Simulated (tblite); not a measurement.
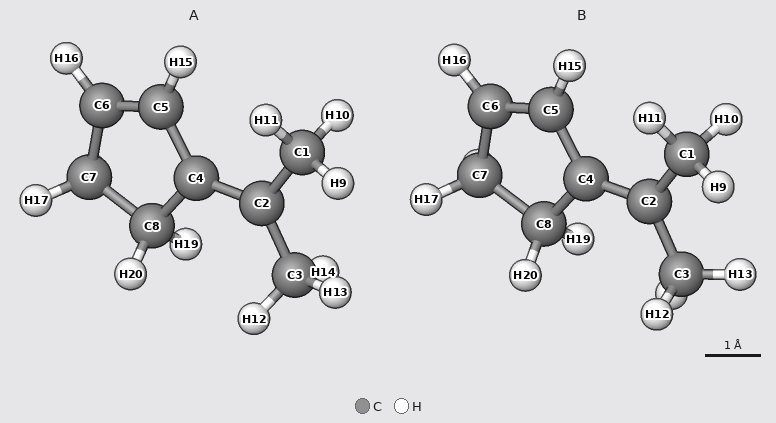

Two geometries of C₈H₁₂ (charge +1, multiplicity 2), drawn at one scale. One is the start of a relaxation, the other its converged end. The picture is a ball-and-stick view, seen at a tilt.

These are results of tblite, GFN2-xTB geometry optimisation, gas phase, not measurements. 

Q: Which of the two is the end point?

A: Structure B is the relaxed one. After 114 geometry steps the energy has fallen by 5.00 kcal/mol. The atom that moves furthest after the best rigid fit is an H atom (0.82 Å). Largest moves by element: H 0.82 Å, C 0.12 Å. Among the contacts that change: C–C 1.447 → 1.393 Å, C–C 1.452 → 1.419 Å, C–C 1.332 → 1.363 Å, C–C 1.497 → 1.470 Å. Bond angles that change, for instance: H–C–H 109.0° → 104.8°, H–C–H 106.2° → 109.9°, C–C–H 112.4° → 109.0°. Among other motions, torsion angles change about C–C by about 45°. Cost: 0.94 s on 1 thread of Intel(R) Xeon(R) Processor @ 2.70GHz, on a shared host.
